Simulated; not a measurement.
# CdC4: a trial structure relaxed, part 2 of 3

Where does this trial cell of CdC4 go when cell and atoms are let free?

DFT PBE, scalar-relativistic, plane waves, PAW. The steps go on from the part before.

**3. Coarse relaxation**

The input, input.yaml:

```yaml
crystal:
  lattice:
    - [4.01162833, 0.0, 0.0]
    - [0.0, 4.01162833, 0.0]
    - [0.0, 0.0, 4.01162833]
  atoms:
    - { symbol: Cd, position: [0.5, 0.5, 0.5] }
    - { symbol: C, position: [0.5, 0.0, 0.0] }
    - { symbol: C, position: [0.0, 0.5, 0.0] }
    - { symbol: C, position: [0.0, 0.0, 0.5] }
    - { symbol: C, position: [0.0, 0.0, 0.0] }
basis:
  ecutwfc: 420
kpoints:
  mp_grid: { grid: [4, 4, 4] }
hamiltonian:
  xc: pbe
scf:
  occupations: { method: gaussian, width: 0.1 }
  lower_state_search: "off"
output:
  forces: true
  stress: true
  eigenvalues: true
relax:
  adjacent_minimum: "off"
  f_tol: 0.04
  max_steps: 70
  cell: { stress_tol: 0.4 }
```

On the command line:

```console
> dft run input.yaml --threads 1 --pin off --max-ram 2048MiB --backend cpu --events-out ev --progress --plain --runs-dir out
```

Output:

```text
Warning: RAYON_NUM_THREADS=1 ignored (pool sized by the plan → 1); use --threads N
Engine: dft, aarch64-unknown-linux-gnu
Pseudopotentials: kind: paw
Pseudopotential: Cd, paw, valence charge 20, recommended cutoff 420 eV (normal), Cd.paw
Pseudopotential: C, paw, valence charge 4, recommended cutoff 420 eV (normal), C.paw
Functional definition: PBE
  parameter kappa = 0.804
  parameter beta = 0.06672455060314922
  exchange = pbe_x(kappa = kappa, mu = beta*pi^2/3)
  correlation = pbe_c(beta = beta)
Crystal: 5 atoms, lattice volume = 64.560 Å³
Basis set: ecut = 420 eV, 1237 PW (Γ), exchange–correlation on 54×54×54 points (8 copies of the dense FFT grid, shifted against one another)
Bands: 23, of which v1, the nominal top of the filled ones, is band 18 counted from 1 (17 counted from 0)
Symmetry: 48 space group operations
Space group: Pm-3m (ITA 221), of the structure as read, at distance tolerance 4.0e-5 Å
k-points: 10 of 64
Non-local potential: Cd, projectors of the file, l = 0: 3, l = 1: 2, l = 2: 2, l = 3: 1
Non-local potential: C, projectors of the file, l = 0: 2, l = 1: 2, l = 2: 1
PAW form: soft (Blöchl's): semilocal exchange-correlation on the pseudo side does not see the compensation charge
PAW one-centre angular grid: Cd, 590 points (default); XC on 64 Gauss nodes
PAW one-centre angular grid: C, 110 points (default); XC on 64 Gauss nodes
Initial density: superposition of atomic densities (neutral atoms: chi_scale 0, normalization atom), corrected by the library's trained network
Initial wavefunctions: pseudopotential atomic-orbital guess
Functional: x = pbe(κ = 0.804, μ = 0.2195149727645171), c = pbe(β = 0.06672455060314922)
SCF iter   1: F=—  HF=-9240.974594 eV  |F-HF|=—  |Δ(HF+E_count)|=         —  Δρ=8.08e-3  dr2=4.94e-2  ethr=1.77e-3  ⟨swp⟩=4.1  Hψ=846  notcnv=0
preconditioner: auto → Kerker (q_TF=auto, 2.475 Å⁻¹)  [metal: Δε(μ)=0.024 eV  Ē_g=8.083 eV  σ=0.100 eV  W_gap=0.13  n_scr=18 (ndim 8)  ℏωp=24.5 eV  f_vac=0.000  D(μ)=5.65/eV (n_scr^D=80)]
SCF iter   2: F=—  HF=-9240.966992 eV  |F-HF|=—  |Δ(HF+E_count)|=   7.60e-3  Δρ=4.51e-3  dr2=1.45e-2  ethr=1.37e-4  ⟨swp⟩=1.0  Hψ=310  notcnv=0
SCF iter   3: F=—  HF=-9240.963613 eV  |F-HF|=—  |Δ(HF+E_count)|=   3.38e-3  Δρ=7.64e-4  dr2=6.33e-4  ethr=4.04e-5  ⟨swp⟩=2.1  Hψ=306  notcnv=0
SCF iter   4: F=—  HF=-9240.963508 eV  |F-HF|=—  |Δ(HF+E_count)|=   1.06e-4  Δρ=2.90e-4  dr2=5.42e-5  ethr=1.76e-6  ⟨swp⟩=2.4  Hψ=342  notcnv=0
SCF iter   5: F=—  HF=-9240.963572 eV  |F-HF|=—  |Δ(HF+E_count)|=   6.44e-5  Δρ=1.32e-4  dr2=9.91e-6  ethr=1.50e-7  ⟨swp⟩=2.0  Hψ=344  notcnv=0
SCF iter   6: F=—  HF=-9240.963571 eV  |F-HF|=—  |Δ(HF+E_count)|=   9.58e-7  Δρ=2.32e-5  dr2=2.98e-7  ethr=2.75e-8  ⟨swp⟩=2.0  Hψ=363  notcnv=0
SCF iter   7: F=-9240.963571 eV  HF=-9240.963571 eV  |F-HF|=1.97e-9  |Δ(HF+E_count)|=   1.37e-7  Δρ=4.25e-6  dr2=9.07e-9  ethr=2.78e-10  ⟨swp⟩=5.2  Hψ=834  notcnv=0
SCF 1 converged in 7 iterations: F = -9240.963571 eV  dr2 = 9.07e-9
relax step   1: F+E_penalty+E_count = -9240.96357118 eV  Δ(F+E_penalty+E_count) = +0.000e0 eV  max|allowed force component| = 2.679e-28 eV/Å  Δτ_max = 0.0000 Å  P = -22.305 GPa  Ω = 64.560 Å³  (7 SCF iters, dr2 threshold 1.00e-7 eV, accepted)
Crystal: 5 atoms, lattice volume = 55.571 Å³
Basis set: ecut = 420 eV, 1045 PW (Γ), exchange–correlation on 54×54×54 points (8 copies of the dense FFT grid, shifted against one another)
Initial density: handed on by an earlier stage of this run
Initial wavefunctions: those handed on with the density
iter 1 solved again at ethr=1.08e-4 eV; its pass at ethr=3.10e-3 eV (dr2=3.90e-2 eV) is discarded
SCF iter   1: F=—  HF=-9242.098023 eV  |F-HF|=—  |Δ(HF+E_count)|=         —  Δρ=8.76e-3  dr2=3.97e-2  ethr=1.08e-4  ⟨swp⟩=1.0  Hψ=1326  notcnv=0
preconditioner: auto → Kerker (q_TF=auto, 2.538 Å⁻¹)  [metal: Δε(μ)=0.074 eV  Ē_g=8.705 eV  σ=0.100 eV  W_gap=0.38  n_scr=18 (ndim 8)  ℏωp=26.4 eV  f_vac=0.000  D(μ)=6.01/eV (n_scr^D=80)]
SCF iter   2: F=—  HF=-9242.092430 eV  |F-HF|=—  |Δ(HF+E_count)|=   5.59e-3  Δρ=5.03e-3  dr2=1.41e-2  ethr=1.08e-4  ⟨swp⟩=1.0  Hψ=230  notcnv=0
SCF iter   3: F=—  HF=-9242.088761 eV  |F-HF|=—  |Δ(HF+E_count)|=   3.67e-3  Δρ=5.42e-4  dr2=1.60e-4  ethr=3.92e-5  ⟨swp⟩=2.0  Hψ=325  notcnv=0
SCF iter   4: F=—  HF=-9242.088794 eV  |F-HF|=—  |Δ(HF+E_count)|=   3.30e-5  Δρ=2.23e-4  dr2=1.95e-5  ethr=4.45e-7  ⟨swp⟩=2.1  Hψ=335  notcnv=0
SCF iter   5: F=—  HF=-9242.088798 eV  |F-HF|=—  |Δ(HF+E_count)|=   3.15e-6  Δρ=4.37e-5  dr2=1.18e-6  ethr=5.42e-8  ⟨swp⟩=2.5  Hψ=374  notcnv=0
SCF iter   6: F=-9242.088798 eV  HF=-9242.088798 eV  |F-HF|=3.89e-8  |Δ(HF+E_count)|=   2.33e-7  Δρ=1.64e-5  dr2=1.11e-7  ethr=1.39e-9  ⟨swp⟩=5.0  Hψ=945  notcnv=0
SCF 2 converged in 6 iterations: F = -9242.088798 eV  dr2 = 1.11e-7
relax step   2: F+E_penalty+E_count = -9242.08879781 eV  Δ(F+E_penalty+E_count) = -1.125e0 eV  max|allowed force component| = 6.783e-30 eV/Å  Δτ_max = 0.0000 Å  P = -16.685 GPa  Ω = 55.571 Å³  energy of the carried Pulay correction = +1.650e-2 eV  (6 SCF iters, dr2 threshold 5.00e-7 eV, accepted)
Crystal: 5 atoms, lattice volume = 47.405 Å³
Basis set: ecut = 420 eV, 925 PW (Γ), exchange–correlation on 54×54×54 points (8 copies of the dense FFT grid, shifted against one another)
iter 1 solved again at ethr=2.24e-4 eV; its pass at ethr=3.10e-3 eV (dr2=8.08e-2 eV) is discarded
SCF iter   1: F=—  HF=-9242.702029 eV  |F-HF|=—  |Δ(HF+E_count)|=         —  Δρ=1.40e-2  dr2=8.23e-2  ethr=2.24e-4  ⟨swp⟩=1.0  Hψ=1309  notcnv=0
preconditioner: auto → Kerker (q_TF=auto, 2.606 Å⁻¹)  [metal: Δε(μ)=0.033 eV  Ē_g=9.563 eV  σ=0.100 eV  W_gap=0.18  n_scr=18 (ndim 8)  ℏωp=28.5 eV  f_vac=0.000  D(μ)=3.86/eV (n_scr^D=32)]
SCF iter   2: F=—  HF=-9242.687758 eV  |F-HF|=—  |Δ(HF+E_count)|=   1.43e-2  Δρ=7.16e-3  dr2=2.52e-2  ethr=2.24e-4  ⟨swp⟩=1.4  Hψ=236  notcnv=0
SCF iter   3: F=—  HF=-9242.680374 eV  |F-HF|=—  |Δ(HF+E_count)|=   7.38e-3  Δρ=1.19e-3  dr2=1.01e-3  ethr=7.00e-5  ⟨swp⟩=2.0  Hψ=280  notcnv=0
SCF iter   4: F=—  HF=-9242.680139 eV  |F-HF|=—  |Δ(HF+E_count)|=   2.35e-4  Δρ=3.69e-4  dr2=6.87e-5  ethr=2.81e-6  ⟨swp⟩=1.8  Hψ=353  notcnv=0  defer=1
SCF iter   5: F=—  HF=-9242.680075 eV  |F-HF|=—  |Δ(HF+E_count)|=   6.44e-5  Δρ=7.69e-5  dr2=3.03e-6  ethr=1.91e-7  ⟨swp⟩=2.5  Hψ=378  notcnv=0  defer=1
SCF iter   6: F=-9242.680075 eV  HF=-9242.680075 eV  |F-HF|=6.42e-8  |Δ(HF+E_count)|=   7.50e-8  Δρ=2.66e-5  dr2=2.06e-7  ethr=1.39e-9  ⟨swp⟩=6.1  Hψ=1022  notcnv=0
SCF 3 converged in 6 iterations: F = -9242.680075 eV  dr2 = 2.06e-7
relax step   3: F+E_penalty+E_count = -9242.68007466 eV  Δ(F+E_penalty+E_count) = -5.913e-1 eV  max|allowed force component| = 1.688e-29 eV/Å  Δτ_max = 0.0000 Å  P = -2.348 GPa  Ω = 47.405 Å³  energy of the carried Pulay correction = +3.379e-2 eV  (6 SCF iters, dr2 threshold 5.00e-7 eV, accepted)
Crystal: 5 atoms, lattice volume = 46.537 Å³
iter 1 solved again at ethr=6.51e-6 eV; its pass at ethr=3.10e-3 eV (dr2=2.34e-3 eV) is discarded
SCF iter   1: F=—  HF=-9242.687944 eV  |F-HF|=—  |Δ(HF+E_count)|=         —  Δρ=2.01e-3  dr2=2.28e-3  ethr=6.51e-6  ⟨swp⟩=1.9  Hψ=1228  notcnv=0
preconditioner: auto → Kerker (q_TF=auto, 2.614 Å⁻¹)  [metal: Δε(μ)=0.040 eV  Ē_g=9.769 eV  σ=0.100 eV  W_gap=0.21  n_scr=18 (ndim 8)  ℏωp=28.8 eV  f_vac=0.000  D(μ)=3.75/eV (n_scr^D=32)]
SCF iter   2: F=—  HF=-9242.687537 eV  |F-HF|=—  |Δ(HF+E_count)|=   4.07e-4  Δρ=1.11e-3  dr2=8.14e-4  ethr=6.34e-6  ⟨swp⟩=1.0  Hψ=230  notcnv=0
SCF iter   3: F=—  HF=-9242.687261 eV  |F-HF|=—  |Δ(HF+E_count)|=   2.76e-4  Δρ=1.65e-4  dr2=2.81e-5  ethr=2.26e-6  ⟨swp⟩=2.0  Hψ=302  notcnv=0
SCF iter   4: F=—  HF=-9242.687236 eV  |F-HF|=—  |Δ(HF+E_count)|=   2.43e-5  Δρ=7.66e-5  dr2=2.38e-6  ethr=7.81e-8  ⟨swp⟩=2.0  Hψ=308  notcnv=0
iter 5 did not close the SCF: its close was put off for the readings that it lacked (scf_convergence_deferred on its scf_iter line)
SCF iter   5: F=-9242.687236 eV  HF=-9242.687236 eV  |F-HF|=1.26e-8  |Δ(HF+E_count)|=   6.89e-7  Δρ=1.34e-5  dr2=8.33e-8  ethr=6.62e-9  ⟨swp⟩=2.5  Hψ=408  notcnv=0
SCF iter   6: F=-9242.687236 eV  HF=-9242.687236 eV  |F-HF|=5.24e-10  |Δ(HF+E_count)|=   6.24e-9  Δρ=2.51e-6  dr2=1.91e-9  ethr=2.31e-10  ⟨swp⟩=2.0  Hψ=680  notcnv=0
SCF 4 converged in 6 iterations: F = -9242.687236 eV  dr2 = 1.91e-9
relax step   4: F+E_penalty+E_count = -9242.68723577 eV  Δ(F+E_penalty+E_count) = -7.161e-3 eV  max|allowed force component| = 1.622e-28 eV/Å  Δτ_max = 0.0000 Å  P = +0.488 GPa  Ω = 46.537 Å³  energy of the carried Pulay correction = +3.577e-2 eV  (6 SCF iters, dr2 threshold 5.00e-7 eV, accepted)
Crystal: 5 atoms, lattice volume = 46.676 Å³
iter 1 solved again at ethr=1.51e-7 eV; its pass at ethr=3.10e-3 eV (dr2=5.44e-5 eV) is discarded
SCF iter   1: F=—  HF=-9242.687177 eV  |F-HF|=—  |Δ(HF+E_count)|=         —  Δρ=3.34e-4  dr2=6.37e-5  ethr=1.51e-7  ⟨swp⟩=2.0  Hψ=1247  notcnv=0
preconditioner: auto → Kerker (q_TF=auto, 2.613 Å⁻¹)  [metal: Δε(μ)=0.103 eV  Ē_g=9.773 eV  σ=0.100 eV  W_gap=0.43  n_scr=18 (ndim 8)  ℏωp=28.8 eV  f_vac=0.000  D(μ)=3.81/eV (n_scr^D=32)]
SCF iter   2: F=—  HF=-9242.687139 eV  |F-HF|=—  |Δ(HF+E_count)|=   3.74e-5  Δρ=1.84e-4  dr2=2.24e-5  ethr=1.51e-7  ⟨swp⟩=1.0  Hψ=230  notcnv=0
SCF iter   3: F=—  HF=-9242.687132 eV  |F-HF|=—  |Δ(HF+E_count)|=   7.34e-6  Δρ=2.83e-5  dr2=8.46e-7  ethr=6.22e-8  ⟨swp⟩=2.1  Hψ=300  notcnv=0
iter 4 did not close the SCF: its close was put off for the readings that it lacked (scf_convergence_deferred on its scf_iter line)
SCF iter   4: F=-9242.687131 eV  HF=-9242.687132 eV  |F-HF|=3.21e-8  |Δ(HF+E_count)|=   2.38e-7  Δρ=1.29e-5  dr2=7.03e-8  ethr=2.35e-9  ⟨swp⟩=2.1  Hψ=317  notcnv=0
iter 5 did not close the SCF: its close was put off for the readings that it lacked (scf_convergence_deferred on its scf_iter line)
SCF iter   5: F=-9242.687132 eV  HF=-9242.687132 eV  |F-HF|=2.15e-10  |Δ(HF+E_count)|=   2.02e-8  Δρ=2.30e-6  dr2=2.28e-9  ethr=1.95e-10  ⟨swp⟩=2.6  Hψ=397  notcnv=0
SCF iter   6: F=-9242.687132 eV  HF=-9242.687132 eV  |F-HF|=2.36e-11  |Δ(HF+E_count)|=  2.56e-10  Δρ=4.79e-7  dr2=8.61e-11  ethr=6.34e-12  ⟨swp⟩=1.0  Hψ=629  notcnv=0
SCF 5 converged in 6 iterations: F = -9242.687132 eV  dr2 = 8.61e-11
relax step   5: F+E_penalty+E_count = -9242.68713150 eV  Δ(F+E_penalty+E_count) = +1.043e-4 eV  max|allowed force component| = 1.252e-29 eV/Å  Δτ_max = 0.0000 Å  P = +0.012 GPa  Ω = 46.676 Å³  energy of the carried Pulay correction = +3.545e-2 eV  (6 SCF iters, dr2 threshold 5.00e-7 eV, accepted)
Basis set: ecut = 420 eV, 925 PW (Γ), exchange–correlation on 50×50×50 points (8 copies of the dense FFT grid, shifted against one another)
Initial wavefunctions: pseudopotential atomic-orbital guess (no wavefunctions were taken with the density)
iter 1 solved again at ethr=8.60e-8 eV; its pass at ethr=3.10e-3 eV (dr2=3.10e-5 eV) is discarded
SCF iter   1: F=—  HF=-9242.675070 eV  |F-HF|=—  |Δ(HF+E_count)|=         —  Δρ=7.09e-4  dr2=3.29e-5  ethr=8.60e-8  ⟨swp⟩=3.0  Hψ=1422  notcnv=0
preconditioner: auto → Kerker (q_TF=auto, 2.613 Å⁻¹)  [metal: Δε(μ)=0.102 eV  Ē_g=9.771 eV  σ=0.100 eV  W_gap=0.43  n_scr=18 (ndim 8)  ℏωp=28.8 eV  f_vac=0.000  D(μ)=3.80/eV (n_scr^D=32)]
SCF iter   2: F=—  HF=-9242.675186 eV  |F-HF|=—  |Δ(HF+E_count)|=   1.15e-4  Δρ=3.68e-4  dr2=8.91e-6  ethr=8.60e-8  ⟨swp⟩=2.7  Hψ=432  notcnv=0
SCF iter   3: F=—  HF=-9242.675228 eV  |F-HF|=—  |Δ(HF+E_count)|=   4.22e-5  Δρ=6.64e-5  dr2=4.05e-7  ethr=2.47e-8  ⟨swp⟩=2.0  Hψ=366  notcnv=0
SCF iter   4: F=—  HF=-9242.675210 eV  |F-HF|=—  |Δ(HF+E_count)|=   1.75e-5  Δρ=6.15e-6  dr2=1.51e-8  ethr=1.12e-9  ⟨swp⟩=2.0  Hψ=355  notcnv=0
iter 5 did not close the SCF: its close was put off for the readings that it lacked (scf_convergence_deferred on its scf_iter line)
SCF iter   5: F=-9242.675210 eV  HF=-9242.675210 eV  |F-HF|=2.89e-10  |Δ(HF+E_count)|=   1.63e-9  Δρ=7.74e-7  dr2=4.58e-10  ethr=4.19e-11  ⟨swp⟩=2.6  Hψ=391  notcnv=0
SCF iter   6: F=-9242.675210 eV  HF=-9242.675210 eV  |F-HF|=2.55e-11  |Δ(HF+E_count)|=  1.44e-10  Δρ=2.41e-7  dr2=4.28e-11  ethr=1.27e-12  ⟨swp⟩=2.0  Hψ=680  notcnv=0
SCF 6 converged in 6 iterations: F = -9242.675210 eV  dr2 = 4.28e-11
relax step   6: F+E_penalty+E_count = -9242.67521028 eV  Δ(F+E_penalty+E_count) = +1.192e-2 eV  max|allowed force component| = 3.880e-29 eV/Å  Δτ_max = 0.0000 Å  P = -0.313 GPa  Ω = 46.676 Å³  stress off target by 3.13e-1 GPa  SCF on the basis re-selected at this cell (its energy is not comparable with the rows above)  (6 SCF iters)
basis re-selected at this cell: Δ(F+E_penalty+E_count) = +1.192e-2 eV, ΔP = -0.326 GPa vs the last step (what re-selecting the basis moved, of the pressure what is left beyond the Pulay correction that the steps carried, after the strain that the cell walked since its last selection, with what the two solves' SCF thresholds leave and, on support functions, any second-order correction that the steps lacked; it is no measure of the basis error at this ecutwfc). The dense FFT grid was sized anew with the basis: this SCF ran on 25×25×25 points, the steps before it on 27×27×27, so part of this shift can come from that change (see relax.cell in the input reference). This SCF's stress stands 3.13e-1 GPa from its target on what of the cell is left free (relax.cell.stress_tol is 4.00e-1 GPa) and its largest allowed force component is 3.88e-29 eV/Å (relax.f_tol is 4.00e-2 eV/Å): within both
SCF converged after 6 iterations
Free energy (F): -9242.675210 eV
Harris-Foulkes:  -9242.675210 eV  (|F-HF|=2.55e-11)
Internal energy: -9242.656191 eV  (E = F + TS)
E sigma→0 (E₀):  -9242.665700 eV
Entropy (-TS):   -0.019020 eV (-3.804 meV/atom)
Fermi energy:    12.906388 eV
--- Per-component energies (eV) ---
  E_band       = -324.641549
  E_kinetic    = 829.026825
  E_local      = -3314.208489  (includes V_loc(G=0)·N_el)
  E_nonlocal   = 144.454135
  E_hartree    = 1512.779959
  E_xc         = -363.285170
  E_vxc        = -452.566293  (∫ρ·V_xc dr)
  E_paw        = -4472.913988  (= ΣΔE_a)
  E_vpaw       = -556.907981  (= ΣTr[D̂ρ^β])
  E_aug_tail   = 0.000030  (compensation charges beyond the density's cutoff)
  E_ewald      = -3578.509494
  E_smearing   = -0.019020  (= −TS)
  E_closure    = 0.000000  (closes the sum)
  Σ components = -9242.675210   (vs F -9242.675210, Δ=0.00e0)
--- Forces (eV/Å), atoms counted from 1 ---
  atom   1  Cd     0.00000000     0.00000000    -0.00000000
  atom   2  C     -0.00000000     0.00000000     0.00000000
  atom   3  C     -0.00000000    -0.00000000     0.00000000
  atom   4  C     -0.00000000     0.00000000     0.00000000
  atom   5  C     -0.00000000    -0.00000000    -0.00000000
  max |Σ_I F_I| component: 4.79e-29 eV/Å
--- Stress (GPa, compression-positive) ---
       -0.313445       0.000000      -0.000000
        0.000000      -0.313445      -0.000000
       -0.000000      -0.000000      -0.313445
  P = ⅓ Tr σ = -0.3134 GPa (-3.134 kbar)
--- Band table (eV; the first three rows and the last of 10) ---
  k-point 0: bands = ["-89.5657", "-50.6218", "-50.6218", "-50.6218", "-4.2951", "3.2161", "3.2161", "4.5618", "4.5618", "4.5618", "5.2895", "5.2895", "5.2895", "6.7128", "6.7128", "8.5109", "13.4915", "13.4915", "13.4915", "13.5576", "13.5576", "13.5576", "19.1957"]
  k-point 1: bands = ["-89.5657", "-50.6232", "-50.6217", "-50.6217", "-3.8275", "1.5709", "3.5177", "4.0652", "4.0652", "4.5724", "4.6450", "6.0807", "6.0807", "6.2391", "7.7004", "11.3571", "12.1364", "12.4366", "12.4366", "13.4240", "13.9888", "13.9888", "20.4390"]
  k-point 2: bands = ["-89.5657", "-50.6245", "-50.6216", "-50.6216", "-3.0993", "-0.0731", "3.7922", "3.7922", "3.9655", "4.5830", "4.8463", "5.6231", "6.7748", "6.7748", "8.2112", "10.7844", "11.3493", "11.3493", "13.3135", "14.4991", "14.4991", "16.1023", "17.1675"]
  k-point 9: bands = ["-89.5655", "-50.6241", "-50.6241", "-50.6241", "-0.7169", "0.9264", "0.9264", "0.9264", "4.7866", "4.7866", "5.5880", "5.5880", "5.5880", "7.3854", "7.3854", "7.3854", "13.1757", "15.0876", "15.0876", "16.1779", "16.1779", "16.1779", "17.5683"]
--- Relaxed structure (5 steps of the walk, 5 accepted, 1 SCFs on fresh bases) ---
  F+E_penalty+E_count = -9242.67521028 eV   max|allowed force component| = 3.880e-29 eV/Å   (the final SCF, on the basis selected at the relaxed cell)
  cell:  # Å, volume = 46.6763 Å³
    - [3.600520877800884, 2.174695895537254e-33, 1.300002712461384e-33]
    - [2.174695895537254e-33, 3.600520877800884, 0.0]
    - [1.813584030964647e-33, 0.0, 3.600520877800884]
  atoms:
    - { symbol: Cd, position: [0.5, 0.5, 0.5] }
    - { symbol: C, position: [0.5, -1.1778130329013641e-33, 6.4011577875131e-35] }
    - { symbol: C, position: [1.318638504226841e-33, 0.5, 1.2802315575020086e-34] }
    - { symbol: C, position: [3.584648361007639e-34, -2.1763936477501047e-34, 0.5] }
    - { symbol: C, position: [3.840694672596761e-35, 6.785227254758948e-34, 3.2005788937533767e-34] }
```

It took 6.9 s on 1 thread of Arm Neoverse V1, shared host; peak memory 0.3 GiB.

Relaxation path:

| step | E - E(step 1) (eV/cell) | largest force component (eV/Å) | pressure (GPa) | volume (Å³) |
| --- | --- | --- | --- | --- |
| 1 | 0.0000 | 0.0000 | -22.30 | 64.56 |
| 2 | -1.1252 | 0.0000 | -16.68 | 55.57 |
| 3 | -1.7165 | 0.0000 | -2.35 | 47.40 |
| 4 | -1.7237 | 0.0000 | 0.49 | 46.54 |
| 5 | -1.7236 | 0.0000 | 0.01 | 46.68 |
| 6 | -1.7116 | 0.0000 | -0.31 | 46.68 |

Step 1 is the start. Step 6 repeats the geometry before it on a plane-wave basis chosen anew for that cell, so its energy need not be comparable with the rows above.

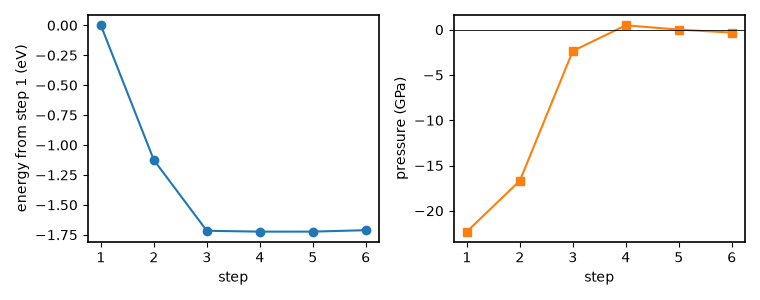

Energy and pressure along the relaxation.

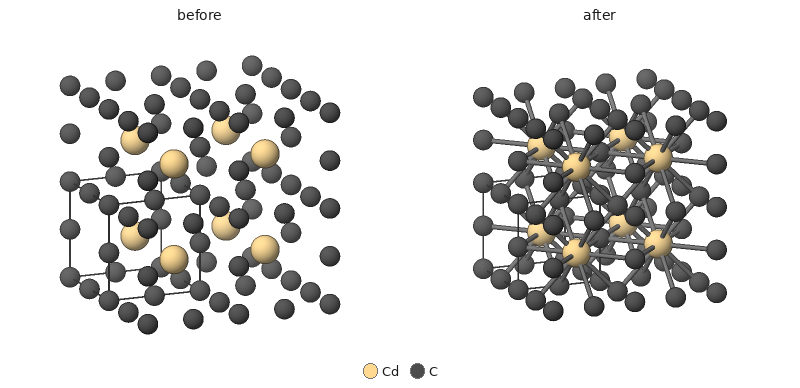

Before and after, at one scale.

|  | before | after | change |
| --- | --- | --- | --- |
| a (Å) | 4.012 | 3.601 | -10.2 % |
| b (Å) | 4.012 | 3.601 | -10.2 % |
| c (Å) | 4.012 | 3.601 | -10.2 % |
| volume (Å³/atom) | 12.91 | 9.34 | -27.7 % |
| shortest distance (Å) | 2.006 | 1.800 | -10.2 % |
| space group (0.01 Å) | Pm-3m | Pm-3m | same |

Forces and stress were held to the start's 48 operations: a distortion of lower symmetry was not tested.

**4. Coarse relaxation, continued**

The end of the coarse run is made exact in the group found at a tolerance of 0.06 Å and reduced to its primitive cell.

Changes to input.yaml since step 3:

```diff
@@ -2,5 +2,5 @@
   lattice:
-    - [4.01162833, 0.0, 0.0]
-    - [0.0, 4.01162833, 0.0]
-    - [0.0, 0.0, 4.01162833]
+    - [3.6005208778, 0.0, 0.0]
+    - [0.0, 3.6005208778, 0.0]
+    - [0.0, 0.0, 3.6005208778]
   atoms:
@@ -14,3 +14,3 @@
 kpoints:
-  mp_grid: { grid: [4, 4, 4] }
+  mp_grid: { grid: [6, 6, 6] }
 hamiltonian:
```

On the command line:

```console
> dft run input.yaml --threads 1 --pin off --max-ram 2048MiB --backend cpu --events-out ev --progress --plain --runs-dir out
```

Output, cut to the lines that bear on the results:

```text
[...]
relax step   3: F+E_penalty+E_count = -9242.61388846 eV  Δ(F+E_penalty+E_count) = +4.794e-4 eV  max|allowed force component| = 4.223e-29 eV/Å  Δτ_max = 0.0000 Å  P = -0.222 GPa  Ω = 46.518 Å³  stress off target by 2.22e-1 GPa  SCF on the basis re-selected at this cell (its energy is not [...]
SCF converged after 7 iterations
Free energy (F): -9242.613888 eV
[...]
E sigma→0 (E₀):  -9242.603695 eV
[...]
    - [-1.6049416203226965e-35, -4.012354050806741e-36, 3.596445137322145]
  atoms:
    - { symbol: Cd, position: [0.5, 0.5, 0.5] }
    - { symbol: C, position: [0.5, -3.830686591678835e-38, -1.5670990602322518e-37] }
    - { symbol: C, position: [1.1143815539429348e-37, 0.5, -1.567099060232251e-37] }
    - { symbol: C, position: [1.1143815539429348e-37, -1.4278013659893841e-37, 0.5] }
    - { symbol: C, position: [1.1143815539429341e-37, 4.875419298500336e-38, 6.964884712143336e-38] }
```

It took 4.9 s on 1 thread of Arm Neoverse V1, shared host; peak memory 0.3 GiB.

[end of part 2 of 3]
